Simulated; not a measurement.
```sh
dft run in.yaml --threads 2 --pin off --events-out ev --progress --plain --max-ram 4352MiB
```

```yaml
crystal:
  periodic: [false, false, false]
  atoms:
    - {symbol: B, position_ang: [1.699517, 0.137128, -1.460074]}
    - {symbol: C, position_ang: [0.634549, 0.186606, -0.568356]}
    - {symbol: Si, position_ang: [-0.555284, -0.209575, 0.505130]}
    - {symbol: C, position_ang: [-1.899147, 0.229978, 1.567106]}
    - {symbol: H, position_ang: [2.594196, 0.135918, -2.216176]}
    - {symbol: H, position_ang: [-2.473831, -0.480053, 2.172370]}
basis:
  gaussian: {orbitals: def2-TZVPP}
total_charge: 1
hamiltonian: {xc: r2scan, dispersion: d4}
```

Describe the molecule in this file.

It has 6 atoms: 2 carbon, 2 hydrogen, 1 boron and 1 silicon (C₂H₂BSi⁺). SMILES: `B=C=[Si]=[CH+]`. It has no ring. Among its groups: B–H bond. All atoms lie on one plane. Coordination, clear cases only: 1 B linear; 1 Si bent; 1 C bent.

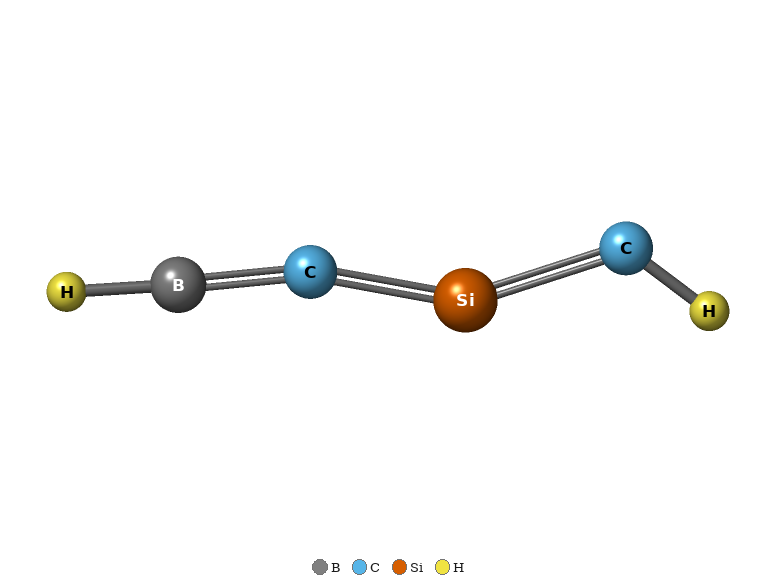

The r2SCAN-D4/def2-TZVPP run behind this (6 atoms in its input) took 4.9 s of wall time on 2 threads of Arm Neoverse V1. The host was shared, and the program was a development build.
